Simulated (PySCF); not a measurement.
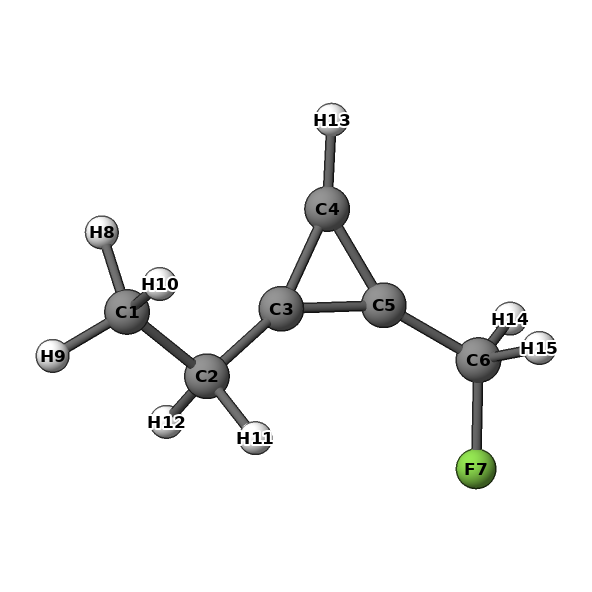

The questions are on isotropic NMR shieldings of the H atoms. Charge +1, singlet. Geometry: a frame of a GFN2-xTB molecular-dynamics simulation, not a minimum. Properties computed with GIAO PBE0/pcSseg-1 NMR shielding, non-relativistic, gas phase (PySCF 2.14.0).

List the isotropic NMR shieldings of the H atoms.

```csv
atom,σ (ppm)
H8,29.00
H9,29.81
H10,29.86
H11,26.68
H12,28.08
H13,21.32
H14,25.35
H15,25.03
```

Run time: the PBE0/pcSseg-1 NMR shielding run behind this (15 atoms in its input) took 44 s of wall time on one thread (processor not recorded).
